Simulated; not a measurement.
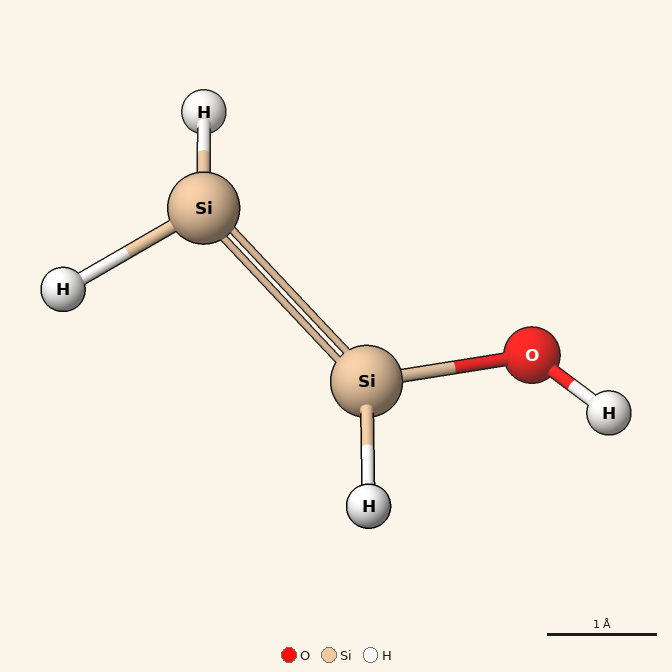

The picture shows a molecular structure as a ball-and-stick model. Double and triple bonds are drawn as two and three sticks.

The geometry was computed by an optimisation with PBE0-D4/def2-TZVP. No frequency run is at hand to confirm it as a minimum.

### What is the molecular formula?

H4OSi2, 7 atoms: 4 hydrogen, 1 oxygen and 2 silicon.

### Give the symmetry (Schoenflies symbol).

C1.

### Name functional groups in it.

Among them: Si–H bond, Si–O bond.

### What is its SMILES?

O[SiH]=[SiH2]

### How many atoms are distinct by symmetry?

7: 1 O, 1 Si, 1 Si, 1 H, 1 H, 1 H, 1 H.

The PBE0-D4/def2-TZVP relaxation behind this (7 atoms in its input) took 26 s of wall time on 2 threads of Arm Neoverse V1. The host was shared, so the time is rough. The program was a development build.
